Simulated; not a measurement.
# AlNH2ClF2: geometry relaxation

- system: AlNH2ClF2, multiplicity 2
- method: UKS PBE-D4/def2-SVP

The input holds or restrains some coordinates. It belongs to a series of runs on one base structure; here: pulled along the bonds that form and break, towards end A. Figures and captions count atoms from 1; the log counts them from 0 in places.

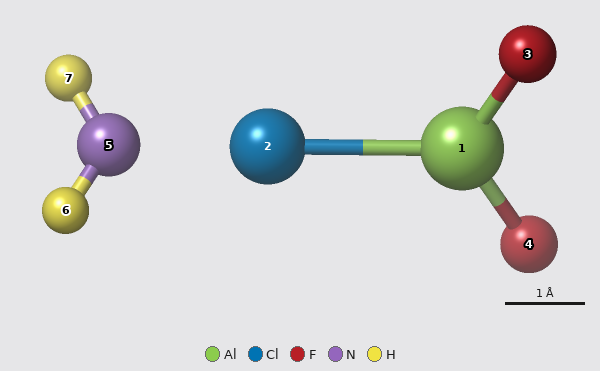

**Figure 1.** The structure as given in the input (ball-and-stick view, seen at a tilt; atoms are numbered from 1 in the order of the input). Sticks mark near contacts. Bond lengths as drawn: Al–Cl 2.48 Å, Al–F 1.69 Å and H–N 1.06 Å.

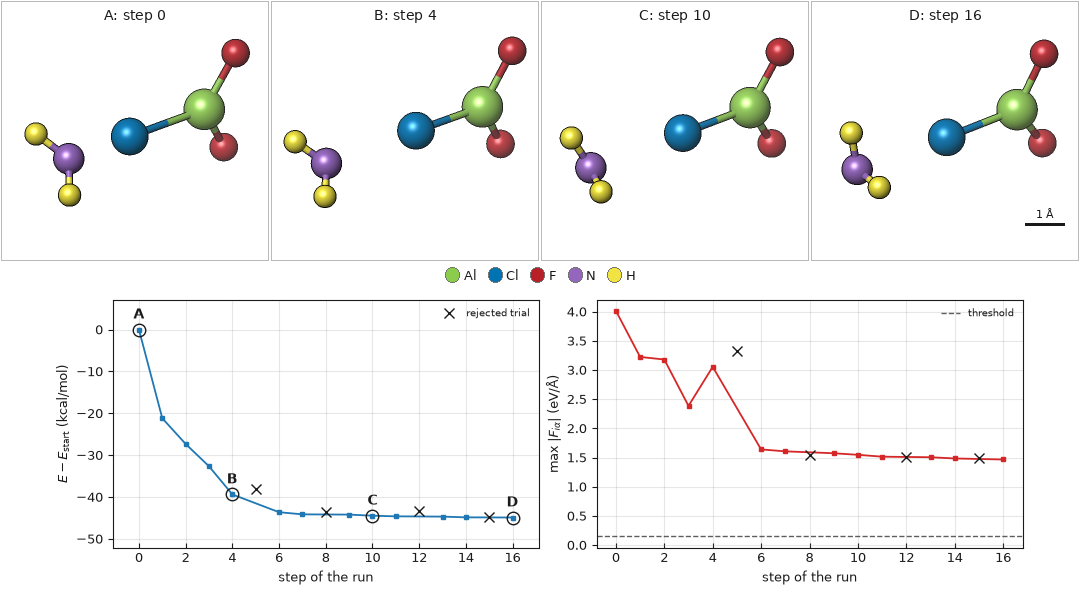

**Figure 2.** Frames of the restrained relaxation (ball-and-stick view, seen at a tilt) above the curves, on which the letters mark them (the first geometry is step 0 here and step 1 in the log).

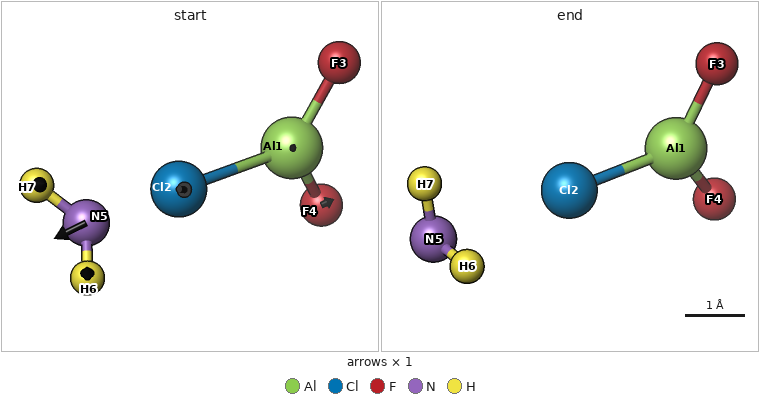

**Figure 3.** Before (left) and after (right) the restrained relaxation, at one scale (ball-and-stick view, seen at a tilt). The black arrows give the displacements, at true length. After 16 geometry steps the energy has fallen by 44.9 kcal/mol. The largest force component goes from 4 to 1.5 eV/Å. The line search rejected the trial steps at points 5, 8, 12, 15 (counted from 0) and went back. The atom that moves furthest after the best rigid fit is N5 (0.62 Å). By element the largest moves are N 0.62 Å, Cl 0.52 Å, H 0.35 Å, F 0.25 Å, Al 0.10 Å. Among the contacts that change: Al1–Cl2 2.480 → 2.184 Å, Al1–F3 1.690 → 1.661 Å, N5–H6 1.060 → 1.050 Å. Among the angles that change: H6–N5–H7 120.0° → 99.8°. (Atoms are counted from 1 in the order of the input.)

The input and output of the run follow.

## Input file
```yaml
crystal:
  periodic: [false, false, false]
  atoms:
    - { symbol: Al, position_ang: [0.0, 0.0, 0.0] }
    - { symbol: Cl, position_ang: [0.0, 0.0, 2.48] }
    - { symbol: F, position_ang: [1.4635, 0.0, -0.845] }
    - { symbol: F, position_ang: [-1.4635, 0.0, -0.845] }
    - { symbol: "N", position_ang: [0.0, 0.0, 4.51] }
    - { symbol: H, position_ang: [-0.496, -0.7725, 5.04] }
    - { symbol: H, position_ang: [0.496, 0.7725, 5.04] }
magnetization:
  spin_polarized: true
  initial_magnetization: 1
basis:
  gaussian: { orbitals: def2-SVP }
hamiltonian:
  xc: pbe
  dispersion: d4
relax:
  f_tol: 0.15
  max_steps: 25
  restrain:
    - { distance: [1, 4], at: 2.93, k: 30.0 }
    - { distance: [0, 1], at: 2.23, k: 30.0 }
```

Launched with:
```bash
dft run input.yaml --threads 4 --pin off --max-ram 5120MiB --backend cpu --events-out ev --progress --plain --runs-dir out
```

## What the program printed
```
The last accepted step is kept in [file] (removed where the run ends without a failure and the disk answers)
Engine: dft, aarch64-unknown-linux-gnu
Functional definition: PBE
  parameter kappa = 0.804
  parameter beta = 0.06672455060314922
  exchange = pbe_x(kappa = kappa, mu = beta*pi^2/3)
  correlation = pbe_c(beta = beta)
972 factors; their error is unknown
mean field evaluation 1: about -26036.9575 eV, gradient 5.5e1 eV
mean field evaluation 2: about -25921.9185 eV, gradient 1.3e2 eV
mean field evaluation 4: about -26047.2826 eV, gradient 2.4e1 eV
mean field evaluation 8: about -26049.9344 eV, gradient 4.9e-1 eV
mean field evaluation 16: about -26049.8753 eV, gradient 2.5e-3 eV
mean field evaluation 32: about -26049.8838 eV, gradient 3.2e-5 eV
mean field evaluation 64: about -26044.2861 eV, gradient 5.2e0 eV
mean field evaluation 96: about -26049.6311 eV, gradient 2.1e-6 eV
mean field evaluation 128: about -26044.6392 eV, gradient 8.8e-1 eV
mean field -26049.88384117 eV, -957.3155739177 hartree, gradient 4.8e-6 eV, S^2 0.753717; 11 other end points of the search recorded, 0 dependent functions left out
the calculation of the forces begins
reference -26049.88388901 eV, -957.3155756756 hartree; 29, 28 occupied and 59, 60 virtual orbitals, 972 factors
WARN: the results are in doubt because the forces break the atoms' symmetry
relax step   1: F+E_penalty+E_count = -26050.00116639 eV  Δ(F+E_penalty+E_count) = +0.000e0 eV  max|allowed force component| = 4.015e0 eV/Å  E_restraint = 13.08750000 eV  max|allowed force component, restraints' pulls added| = 3.851e1 eV/Å  Δτ_max = 0.0000 Å  (433 SCF iters, accepted)
  distance Cl 1 - N 4 = 2.0300 Å
  distance Al 0 - Cl 1 = 2.4800 Å
these checks for a lower state are left out or cut short: starts, cluster_reference, orbital_swaps, neighbouring_geometries, increment
972 factors; their error is unknown
mean field -26050.80209763 eV, -957.3493192202 hartree, gradient 2.5e-5 eV, S^2 0.754152; 0 other end points of the search recorded, 0 dependent functions left out
[... from here on the field's lines of each further geometry are left out, up to the last ...]
relax step   2: F+E_penalty+E_count = -26050.91994582 eV  Δ(F+E_penalty+E_count) = -9.188e-1 eV  max|allowed force component| = 3.224e0 eV/Å  E_restraint = 5.11314210 eV  max|allowed force component, restraints' pulls added| = 2.200e1 eV/Å  Δτ_max = 0.1935 Å  (45 SCF iters, accepted)
relax step   3: F+E_penalty+E_count = -26051.18598321 eV  Δ(F+E_penalty+E_count) = -2.660e-1 eV  max|allowed force component| = 3.179e0 eV/Å  E_restraint = 1.18348498 eV  max|allowed force component, restraints' pulls added| = 5.169e0 eV/Å  Δτ_max = 0.1935 Å  (41 SCF iters, accepted)
relax step   4: F+E_penalty+E_count = -26051.41753372 eV  Δ(F+E_penalty+E_count) = -2.316e-1 eV  max|allowed force component| = 2.385e0 eV/Å  E_restraint = 0.05887891 eV  max|allowed force component, restraints' pulls added| = 1.329e0 eV/Å  Δτ_max = 0.1967 Å  (34 SCF iters, accepted)
relax step   5: F+E_penalty+E_count = -26051.70899983 eV  Δ(F+E_penalty+E_count) = -2.915e-1 eV  max|allowed force component| = 3.054e0 eV/Å  E_restraint = 0.02089043 eV  max|allowed force component, restraints' pulls added| = 3.943e0 eV/Å  Δτ_max = 0.1939 Å  (33 SCF iters, accepted)
relax step   6: F+E_penalty+E_count = -26051.65248469 eV  Δ(F+E_penalty+E_count) = +5.652e-2 eV  max|allowed force component| = 3.333e0 eV/Å  E_restraint = 0.03867544 eV  max|allowed force component, restraints' pulls added| = 1.956e0 eV/Å  Δτ_max = 0.1914 Å  (36 SCF iters, rejected (line search))
relax step   7: F+E_penalty+E_count = -26051.89314878 eV  Δ(F+E_penalty+E_count) = -1.841e-1 eV  max|allowed force component| = 1.639e0 eV/Å  E_restraint = 0.03814512 eV  max|allowed force component, restraints' pulls added| = 4.854e-1 eV/Å  Δτ_max = 0.0922 Å  (36 SCF iters, accepted)
relax step   8: F+E_penalty+E_count = -26051.91542024 eV  Δ(F+E_penalty+E_count) = -2.227e-2 eV  max|allowed force component| = 1.606e0 eV/Å  E_restraint = 0.03743461 eV  max|allowed force component, restraints' pulls added| = 1.029e-1 eV/Å  Δτ_max = 0.1000 Å  (37 SCF iters, accepted)
relax step   9: F+E_penalty+E_count = -26051.88768605 eV  Δ(F+E_penalty+E_count) = +2.773e-2 eV  max|allowed force component| = 1.545e0 eV/Å  E_restraint = 0.03856842 eV  max|allowed force component, restraints' pulls added| = 1.235e0 eV/Å  Δτ_max = 0.1466 Å  (35 SCF iters, rejected (line search))
relax step  10: F+E_penalty+E_count = -26051.91799820 eV  Δ(F+E_penalty+E_count) = -2.578e-3 eV  max|allowed force component| = 1.573e0 eV/Å  E_restraint = 0.03699565 eV  max|allowed force component, restraints' pulls added| = 4.629e-1 eV/Å  Δτ_max = 0.0733 Å  (31 SCF iters, accepted)
relax step  11: F+E_penalty+E_count = -26051.92951880 eV  Δ(F+E_penalty+E_count) = -1.152e-2 eV  max|allowed force component| = 1.546e0 eV/Å  E_restraint = 0.03579317 eV  max|allowed force component, restraints' pulls added| = 1.801e-1 eV/Å  Δτ_max = 0.0750 Å  (32 SCF iters, accepted)
relax step  12: F+E_penalty+E_count = -26051.93590684 eV  Δ(F+E_penalty+E_count) = -6.388e-3 eV  max|allowed force component| = 1.515e0 eV/Å  E_restraint = 0.03640809 eV  max|allowed force component, restraints' pulls added| = 8.359e-2 eV/Å  Δτ_max = 0.0808 Å  (32 SCF iters, accepted)
relax step  13: F+E_penalty+E_count = -26051.88563507 eV  Δ(F+E_penalty+E_count) = +5.027e-2 eV  max|allowed force component| = 1.509e0 eV/Å  E_restraint = 0.02715088 eV  max|allowed force component, restraints' pulls added| = 1.249e0 eV/Å  Δτ_max = 0.1610 Å  (35 SCF iters, rejected (line search))
relax step  14: F+E_penalty+E_count = -26051.93881553 eV  Δ(F+E_penalty+E_count) = -2.909e-3 eV  max|allowed force component| = 1.505e0 eV/Å  E_restraint = 0.03371962 eV  max|allowed force component, restraints' pulls added| = 2.417e-1 eV/Å  Δτ_max = 0.0776 Å  (32 SCF iters, accepted)
relax step  15: F+E_penalty+E_count = -26051.94640685 eV  Δ(F+E_penalty+E_count) = -7.591e-3 eV  max|allowed force component| = 1.484e0 eV/Å  E_restraint = 0.03262443 eV  max|allowed force component, restraints' pulls added| = 5.698e-2 eV/Å  Δτ_max = 0.0844 Å  (32 SCF iters, accepted)
relax step  16: F+E_penalty+E_count = -26051.93832992 eV  Δ(F+E_penalty+E_count) = +8.077e-3 eV  max|allowed force component| = 1.486e0 eV/Å  E_restraint = 0.03004598 eV  max|allowed force component, restraints' pulls added| = 5.175e-1 eV/Å  Δτ_max = 0.1216 Å  (37 SCF iters, rejected (line search))
the calculation of the forces begins
reference -26051.83561718 eV, -957.3873003631 hartree; 29, 28 occupied and 59, 60 virtual orbitals, 972 factors
relax step  17: F+E_penalty+E_count = -26051.94812172 eV  Δ(F+E_penalty+E_count) = -1.715e-3 eV  max|allowed force component| = 1.466e0 eV/Å  E_restraint = 0.03245583 eV  max|allowed force component, restraints' pulls added| = 1.444e-1 eV/Å  Δτ_max = 0.0593 Å  (32 SCF iters, accepted)
  distance Cl 1 - N 4 = 2.9323 Å
  distance Al 0 - Cl 1 = 2.1835 Å
972 factors; their error is unknown
mean field -26051.83557189 eV, -957.3872986985 hartree, gradient 1.5e-5 eV, S^2 0.752503; 1 other end points of the search recorded, 0 dependent functions left out
the calculation of the forces begins
reference -26051.83561718 eV, -957.3873003631 hartree; 29, 28 occupied and 59, 60 virtual orbitals, 972 factors
Total energy: -26051.94816701 eV, -957.3914364931 hartree
Atom 0 at    -0.022907    -0.016345    -0.090581 Å, force    -0.153939     0.225811     1.420065 eV/Å
Atom 1 at    -0.265121     0.172579     2.071243 Å, force     0.149986    -0.150431    -1.466235 eV/Å
Atom 2 at     1.495571    -0.037144    -0.763163 Å, force     0.012656    -0.037742     0.010947 eV/Å
Atom 3 at    -1.358442    -0.073079    -1.075220 Å, force    -0.012114    -0.038580    -0.001541 eV/Å
Atom 4 at    -0.314087     0.238988     5.002333 Å, force     0.143294    -0.083870     0.096443 eV/Å
Atom 5 at    -0.227578    -0.800289     5.120559 Å, force    -0.028762     0.094480    -0.028350 eV/Å
Atom 6 at     0.692565     0.515291     5.114829 Å, force    -0.111121    -0.009668    -0.031329 eV/Å
Dipole moment:     0.293423    -0.233475     0.089086 e Å
```

## Trajectory as extended XYZ (Å, eV, eV/Å), 17 frames, from step=1 to step=17
```
7
Properties=species:S:1:pos:R:3:forces:R:3 step=1 energy=-26050.00117
Al    0.0000    0.0000    0.0000   -0.2545   0.1878   1.2206
Cl    0.0000    0.0000    2.4800    0.2045  -0.0948  -4.0146
F     1.4635    0.0000   -0.8450   -0.3803  -0.0303   0.1756
F    -1.4635    0.0000   -0.8450    0.3967  -0.0294   0.0855
N     0.0000    0.0000    4.5100    1.0057  -0.6594   2.4805
H    -0.4960   -0.7725    5.0400    0.1376   1.2830   0.0283
H     0.4960    0.7725    5.0400   -1.1097  -0.6570   0.0242
7
Properties=species:S:1:pos:R:3:forces:R:3 step=2 energy=-26050.91995
Al   -0.0020    0.0023    0.0127    0.0210   0.0058   1.1349
Cl    0.0026   -0.0012    2.2865    0.0079   0.0020  -3.2236
F     1.4581   -0.0004   -0.8415   -0.5695   0.0008   0.2601
F    -1.4591   -0.0004   -0.8432    0.5305   0.0007   0.2340
N     0.0123   -0.0080    4.6343    0.2460  -0.1570  -1.1552
H    -0.5043   -0.7723    5.0656   -0.0422   0.1919   1.3763
H     0.4924    0.7800    5.0655   -0.1938  -0.0442   1.3735
7
Properties=species:S:1:pos:R:3:forces:R:3 step=3 energy=-26051.18598
Al    0.0009   -0.0018   -0.0216   -0.0105   0.0195   0.2634
Cl   -0.0053    0.0036    2.0932    0.0141  -0.0077  -0.9373
F     1.4589    0.0002   -0.8507   -0.3495  -0.0050   0.0543
F    -1.4576    0.0002   -0.8495    0.3459  -0.0066   0.0391
N     0.0050   -0.0033    4.7670    0.0747  -0.0425  -3.1793
H    -0.5021   -0.7801    5.1208   -0.4551  -0.6272   1.8811
H     0.5003    0.7812    5.1208    0.3805   0.6694   1.8788
7
Properties=species:S:1:pos:R:3:forces:R:3 step=4 energy=-26051.41753
Al   -0.0010    0.0090   -0.1760   -0.0021  -0.0544   1.4620
Cl    0.0010    0.0021    2.0022   -0.0063   0.0211  -1.5287
F     1.4555   -0.0035   -0.9870   -0.1476   0.0179  -0.0600
F    -1.4565   -0.0050   -0.9895    0.1557   0.0168  -0.0496
N    -0.0025    0.0011    4.8970   -0.0263   0.0181  -2.3853
H    -0.5070   -0.7922    5.3162    0.3837   0.5675   1.2814
H     0.5105    0.7884    5.3171   -0.3570  -0.5869   1.2801
7
Properties=species:S:1:pos:R:3:forces:R:3 step=5 energy=-26051.70900
Al   -0.0003   -0.0159   -0.2594    0.0053   0.0852   1.8883
Cl    0.0055   -0.0094    1.9479   -0.0128  -0.0298  -1.8693
F     1.4480    0.0110   -1.0758   -0.0386  -0.0282  -0.0815
F    -1.4499    0.0080   -1.0741    0.0457  -0.0290  -0.0705
N    -0.0170    0.0120    4.9074   -0.1432   0.0865  -3.0538
H    -0.4384   -0.6924    5.4677   -0.6569  -1.1695   1.5928
H     0.4521    0.6867    5.4663    0.8005   1.0848   1.5941
7
Properties=species:S:1:pos:R:3:forces:R:3 step=6 energy=-26051.65248 accepted=F
Al   -0.0013    0.1035   -0.3228    0.0075  -0.5774   1.4895
Cl    0.0052    0.1072    1.8856   -0.0085   0.1459  -1.9157
F     1.4368   -0.0712   -1.1619   -0.2793   0.2182   0.1471
F    -1.4415   -0.0774   -1.1573    0.2797   0.2195   0.1508
N     0.0095   -0.0192    4.8588   -0.0093   0.0530   3.3330
H    -0.4392   -0.6887    5.6255    0.5241   0.7684  -1.5467
H     0.4306    0.6459    5.6521   -0.5142  -0.8276  -1.6580
7
Properties=species:S:1:pos:R:3:forces:R:3 step=7 energy=-26051.89315
Al    0.0016    0.0058   -0.2531    0.0058  -0.0208   1.3908
Cl    0.0018    0.0301    1.9288   -0.0099  -0.0070  -1.6389
F     1.4403   -0.0105   -1.0963   -0.1282   0.0125   0.0491
F    -1.4378   -0.0177   -1.0950    0.1340   0.0126   0.0543
N    -0.0878    0.0598    4.8726    0.0720   0.0016   0.5134
H    -0.4135   -0.7303    5.4997    0.2836   0.4854  -0.1601
H     0.4953    0.6629    5.5233   -0.3574  -0.4843  -0.2086
7
Properties=species:S:1:pos:R:3:forces:R:3 step=8 energy=-26051.91542
Al    0.0000   -0.0027   -0.2304   -0.0244   0.0243   1.4250
Cl   -0.0339    0.0353    1.9494    0.0148  -0.0261  -1.6058
F     1.4406   -0.0089   -1.0623   -0.0001  -0.0015   0.0225
F    -1.4176   -0.0212   -1.1010    0.0142  -0.0021   0.0281
N    -0.1675    0.1196    4.8806    0.0048  -0.0062   0.2675
H    -0.3572   -0.7350    5.4598    0.0527   0.0951  -0.0685
H     0.5356    0.6130    5.4839   -0.0621  -0.0835  -0.0688
7
Properties=species:S:1:pos:R:3:forces:R:3 step=9 energy=-26051.88769 accepted=F
Al    0.0003    0.0080   -0.1928   -0.0794  -0.0420   1.4272
Cl   -0.0727    0.0485    1.9849    0.0484  -0.0077  -1.5452
F     1.4456   -0.0195   -1.0085    0.1020   0.0224   0.0116
F    -1.3978   -0.0364   -1.0880   -0.0642   0.0209   0.0145
N    -0.2860    0.2029    4.9031    0.9720  -0.6282   1.2366
H    -0.2897   -0.7640    5.3780   -0.2011   0.7274  -0.5536
H     0.6003    0.5606    5.4032   -0.7776  -0.0927  -0.5910
7
Properties=species:S:1:pos:R:3:forces:R:3 step=10 energy=-26051.91800
Al    0.0010   -0.0220   -0.2106   -0.0529   0.1364   1.4311
Cl   -0.0560    0.0368    1.9683    0.0363  -0.0690  -1.5731
F     1.4460   -0.0013   -1.0318    0.0314  -0.0367   0.0179
F    -1.4097   -0.0177   -1.0904   -0.0094  -0.0382   0.0159
N    -0.2255    0.1628    4.8927    0.2095  -0.1238   0.5237
H    -0.3277   -0.7502    5.4139    0.0280   0.2621  -0.1991
H     0.5718    0.5916    5.4379   -0.2429  -0.1308  -0.2165
7
Properties=species:S:1:pos:R:3:forces:R:3 step=11 energy=-26051.92952
Al   -0.0023   -0.0073   -0.1874   -0.0599   0.0506   1.4141
Cl   -0.0894    0.0509    1.9913    0.0570  -0.0419  -1.5462
F     1.4580   -0.0110   -0.9831   -0.0102  -0.0067   0.0289
F    -1.4047   -0.0340   -1.0804    0.0178  -0.0078   0.0185
N    -0.2623    0.1949    4.9152    0.0735  -0.0507   0.2555
H    -0.3014   -0.7624    5.3447    0.0025   0.0915  -0.0830
H     0.6020    0.5688    5.3797   -0.0807  -0.0352  -0.0878
7
Properties=species:S:1:pos:R:3:forces:R:3 step=12 energy=-26051.93591
Al   -0.0103    0.0009   -0.1752   -0.0933   0.0628   1.4656
Cl   -0.1520    0.1014    1.9988    0.0925  -0.0655  -1.5147
F     1.4726   -0.0231   -0.9244    0.0149  -0.0005  -0.0033
F    -1.3915   -0.0526   -1.0965   -0.0104  -0.0020  -0.0184
N    -0.2706    0.1957    4.9292   -0.0047  -0.0196   0.1600
H    -0.2807   -0.7747    5.3256    0.0184   0.0521  -0.0497
H     0.6324    0.5524    5.3225   -0.0173  -0.0272  -0.0395
7
Properties=species:S:1:pos:R:3:forces:R:3 step=13 energy=-26051.88563 accepted=F
Al   -0.0173   -0.0681   -0.1182   -0.1002   0.5243   1.2281
Cl   -0.2273    0.1365    2.0497    0.1389  -0.2440  -1.5094
F     1.4989   -0.0024   -0.8168   -0.2530  -0.1457   0.1126
F    -1.3798   -0.0400   -1.0819    0.2140  -0.1394   0.1295
N    -0.3351    0.2522    4.9800    1.2443  -0.6888   0.5018
H    -0.2320   -0.7955    5.1899   -0.2575   0.7627  -0.2177
H     0.6927    0.5173    5.1774   -0.9864  -0.0691  -0.2449
7
Properties=species:S:1:pos:R:3:forces:R:3 step=14 energy=-26051.93882
Al   -0.0142    0.0104   -0.1486   -0.1040   0.0234   1.3935
Cl   -0.1869    0.1288    2.0241    0.1099  -0.0635  -1.5048
F     1.4842   -0.0342   -0.8710   -0.0681   0.0180   0.0302
F    -1.3851   -0.0681   -1.0875    0.0637   0.0184   0.0277
N    -0.3007    0.2182    4.9537    0.2379  -0.1375   0.2530
H    -0.2564   -0.7889    5.2573   -0.0336   0.1831  -0.0964
H     0.6591    0.5339    5.2519   -0.2058  -0.0419  -0.1032
7
Properties=species:S:1:pos:R:3:forces:R:3 step=15 energy=-26051.94641
Al   -0.0195    0.0037   -0.1153   -0.1348   0.0893   1.4322
Cl   -0.2345    0.1556    2.0522    0.1352  -0.0955  -1.4838
F     1.4910   -0.0402   -0.8065   -0.0071   0.0026   0.0108
F    -1.3690   -0.0755   -1.0805    0.0054   0.0017  -0.0001
N    -0.3093    0.2309    4.9824    0.0554  -0.0271   0.1043
H    -0.2380   -0.7965    5.1753   -0.0093   0.0359  -0.0301
H     0.6794    0.5220    5.1723   -0.0448  -0.0070  -0.0332
7
Properties=species:S:1:pos:R:3:forces:R:3 step=16 energy=-26051.93833 accepted=F
Al   -0.0286    0.0455   -0.0716   -0.1702  -0.1240   1.4470
Cl   -0.3080    0.2026    2.0901    0.1727  -0.0356  -1.4861
F     1.5015   -0.0708   -0.7076    0.0086   0.0817   0.0074
F    -1.3444   -0.1116   -1.0717   -0.0166   0.0801  -0.0059
N    -0.3162    0.2409    5.0233    0.5172  -0.3105   0.0858
H    -0.2134   -0.8110    5.0618   -0.0980   0.3494  -0.0230
H     0.7091    0.5045    5.0557   -0.4136  -0.0412  -0.0252
7
Properties=species:S:1:pos:R:3:forces:R:3 step=17 energy=-26051.94812
Al   -0.0229   -0.0163   -0.0906   -0.1539   0.2258   1.4201
Cl   -0.2651    0.1726    2.0712    0.1500  -0.1504  -1.4662
F     1.4956   -0.0371   -0.7632    0.0127  -0.0377   0.0109
F    -1.3584   -0.0731   -1.0752   -0.0121  -0.0386  -0.0015
N    -0.3141    0.2390    5.0023    0.1433  -0.0839   0.0964
H    -0.2276   -0.8003    5.1206   -0.0288   0.0945  -0.0284
H     0.6926    0.5153    5.1148   -0.1111  -0.0097  -0.0313
```

## Key numbers

| quantity | value |
| --- | --- |
| outcome | converged under the restraints of the input |
| total energy | −26051.9482 eV |
| mean-field energy | −26051.8356 eV |
| ⟨S²⟩ | 0.753 |
| largest force (length of the vector) at the end, held atoms and coordinates included | 1.482 eV/Å |
| hardware | 4 threads of Arm Neoverse V1, 24 GiB of memory available, shared host |
| wall time | 30 s (CPU time 1.8 min) |
| peak memory | 0.2 GiB |
